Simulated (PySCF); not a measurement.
## What a change does: single-point calculation on CNO

System: CNO, charge +1, multiplicity 3.
Method of run A: UKS r2SCAN-D4/def2-TZVPP (PySCF 2.14.0).

The geometry comes from this level: PBE0-D4/def2-TZVPP. Text and figures count atoms from 1; the logs count them from 0 in places.

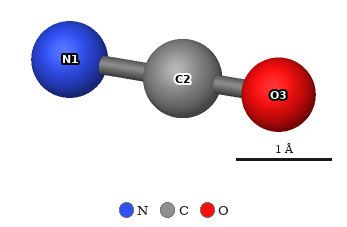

**Figure 1.** The structure as given in the input (ball-and-stick view, seen at a tilt; atoms are numbered from 1 in the order of the input). Bond lengths as drawn: C–N 1.33 Å and C–O 1.12 Å.

### The input, run A
```python
import json, numpy as np
from pyscf import gto, scf, dft, mp, cc, lib
mol = gto.M(atom="""
N     -0.000000     0.000000    -1.258052
C     -0.000000     0.000000     0.067685
O      0.000000    -0.000000     1.192170
""", basis='def2-TZVPP', charge=1, spin=2, verbose=3, max_memory=4000)
def mean_field(mol):
    mf = dft.UKS(mol, xc='r2scan').density_fit()
    mf.grids.level = 4
    mf.disp = "d4"
    mf.conv_tol = 1e-9; mf.chkfile = None; mf.max_cycle = 100
    return mf
last = {}
def solved(mol):
    mf = mean_field(mol); mf.kernel(last.get('dm'))
    if not mf.converged: mf = mf.newton().run(mf.mo_coeff, mf.mo_occ).undo_soscf()
    for _ in range(2 if mol.verbose or not last else 0):   # follow an internal instability downhill
        mo, _, stable, _ = mf.stability(return_status=True)
        if stable: break
        mf.kernel(mf.make_rdm1(mo, mf.mo_occ))
        if not mf.converged: mf = mf.newton().run(mf.mo_coeff, mf.mo_occ).undo_soscf()
    assert mf.converged
    last['dm'] = mf.make_rdm1()
    return mf
out = {}
def energy(mol, gradient=False):
    mf = out['mf'] = solved(mol)
    e = mf.e_tot
    out.update(e=e, ref=mf.e_tot)
    if not gradient: return e
    return e, mf.nuc_grad_method().kernel()
print('Total energy: %.8f Eh' % energy(mol))
mf = out.pop('mf')
out['s2'] = mf.spin_square()[0]
out['dipole'] = mf.dip_moment(unit='Debye').tolist()
out['x'] = mol.atom_coords(unit='angstrom').tolist()
json.dump(out, open('result.json', 'w'))
```

Launched with:
```bash
OMP_NUM_THREADS=2 python input.py
```

Hardware: 2 threads of Intel Xeon @ 2.50GHz (Skylake/Cascade Lake), 12 GiB of memory available, shared host.

### Output (run A)
```
WARN: HOMO -0.291429160488192 >= LUMO -0.29142916048823
converged SCF energy = -167.55850957514  <S^2> = 2.0274562  2S+1 = 3.0182486
<class 'pyscf.df.df_jk.DFUKS'> wavefunction is stable in the internal stability analysis
Total energy: -167.55850958 Eh
WARN: System has nonzero charge 1; the dipole moment is origin-dependent.
Location of origin: [0. 0. 0.]
Dipole moment(X, Y, Z, Debye): -0.00000,  0.00000, -0.35260
```

For run B the input was changed thus:
```diff
-    mf = dft.UKS(mol, xc='r2scan').density_fit()
+    mf = dft.UKS(mol, xc='wb97m_v').density_fit()
-    mf.disp = "d4"
+    mf.nlcgrids.level = 1
```

How does run B compare with run A?

The total energies belong to different methods, so their difference says nothing on which is more stable or more accurate. The functional changes from r2SCAN to wb97m_v.

### Output (run B)
```
WARN: HOMO -0.286049949236436 >= LUMO -0.286049949236462
converged SCF energy = -167.599190739618  <S^2> = 2.0243016  2S+1 = 3.0161576
WARN: NLC contribution in gen_response is NOT included
<class 'pyscf.df.df_jk.DFUKS'> wavefunction is stable in the internal stability analysis
Total energy: -167.59919074 Eh
WARN: System has nonzero charge 1; the dipole moment is origin-dependent.
Location of origin: [0. 0. 0.]
Dipole moment(X, Y, Z, Debye):  0.00000,  0.00000, -0.48631
```

### The two runs side by side

```tsv
quantity	run A	run B
outcome	converged	converged
total energy (hartree)	−167.558510	−167.599191
⟨S²⟩	2.027	2.024
wall time (shared host)	1.8 min	75 s
```
